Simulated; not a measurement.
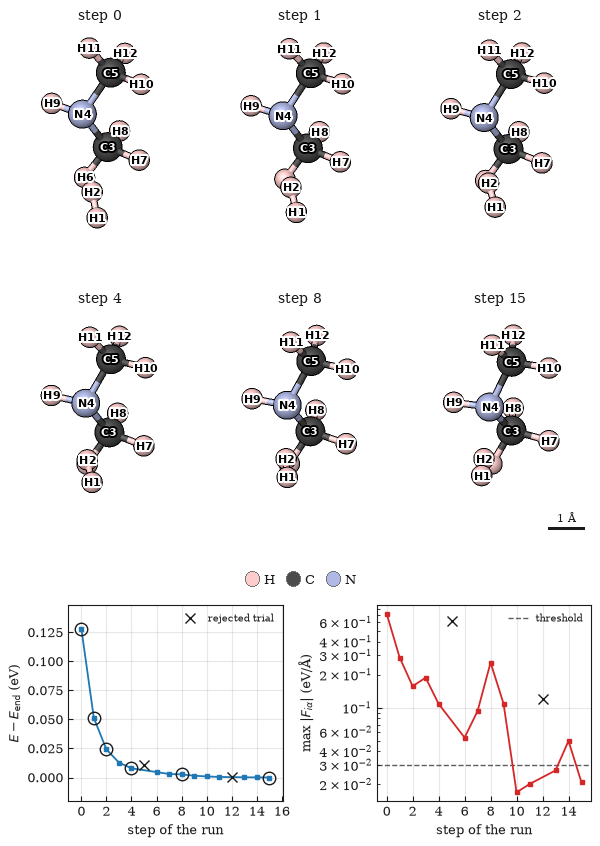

Frames of a relaxation of C2H9N (coarse preliminary run), marked on the history of the run. A ball-and-stick model, seen from a free direction.

All numbers below come from RKS PBE-D4/def2-SVP. Set-up: force threshold 0.03 eV/Å; at most 250 steps.

**What happens along the run?**

Over 13 accepted moves (15 points after the start) the energy falls by 0.128 eV. The largest force component goes from 0.72 to 0.021 eV/Å. The line search rejected the trial steps at points 5, 12 of the run. The forces were under the threshold at step 10, but the run went on from there. The largest move after the best rigid fit is that of H1, 0.84 Å. By element the largest moves are H 0.84 Å, N 0.36 Å, C 0.21 Å. Some distances before and after: C3–H8 1.102 → 1.123 Å, C3–H6 1.088 → 1.109 Å, N4–H9 1.017 → 1.027 Å. From step 0 to 1: H atoms move most (0.19 Å), energy −0.077 eV. From step 1 to 2: H2 moves most (0.20 Å), energy −0.027 eV. From step 2 to 4: H1 moves most (0.24 Å), energy −0.016 eV. From step 4 to 8: H1 moves most (0.32 Å), energy −0.005 eV. From step 8 to 15: H1 moves most (0.21 Å), energy −0.003 eV.

```json
{"step": "0", "E − E(0), eV": "0.0000", "largest force component, eV/Å": "0.7201", "note": ""}
{"step": "1", "E − E(0), eV": "-0.0771", "largest force component, eV/Å": "0.2870", "note": ""}
{"step": "2", "E − E(0), eV": "-0.1040", "largest force component, eV/Å": "0.1571", "note": ""}
{"step": "3", "E − E(0), eV": "-0.1154", "largest force component, eV/Å": "0.1880", "note": ""}
{"step": "4", "E − E(0), eV": "-0.1203", "largest force component, eV/Å": "0.1085", "note": ""}
{"step": "5", "E − E(0), eV": "-0.1172", "largest force component, eV/Å": "0.6153", "note": "rejected"}
{"step": "6", "E − E(0), eV": "-0.1236", "largest force component, eV/Å": "0.0535", "note": ""}
{"step": "7", "E − E(0), eV": "-0.1253", "largest force component, eV/Å": "0.0933", "note": ""}
{"step": "8", "E − E(0), eV": "-0.1256", "largest force component, eV/Å": "0.2580", "note": ""}
{"step": "9", "E − E(0), eV": "-0.1267", "largest force component, eV/Å": "0.1088", "note": ""}
{"step": "10", "E − E(0), eV": "-0.1273", "largest force component, eV/Å": "0.0169", "note": ""}
{"step": "11", "E − E(0), eV": "-0.1278", "largest force component, eV/Å": "0.0202", "note": ""}
{"step": "12", "E − E(0), eV": "-0.1274", "largest force component, eV/Å": "0.1213", "note": "rejected"}
{"step": "13", "E − E(0), eV": "-0.1281", "largest force component, eV/Å": "0.0268", "note": ""}
{"step": "14", "E − E(0), eV": "-0.1281", "largest force component, eV/Å": "0.0498", "note": ""}
{"step": "15", "E − E(0), eV": "-0.1283", "largest force component, eV/Å": "0.0208", "note": ""}
```

Limits of the set-up: the start holds two separate molecules, 3.0 Å apart at their closest, whose relative position is a soft coordinate.

The run behind this (12 atoms in its input) took 4 s (wall time) on 4 threads of AMD EPYC 9R45. The command was `dft run in.yaml --threads 4 --pin off --events-out ev --progress --plain --max-ram 9574MiB`. The host was shared, and the program was a development build.
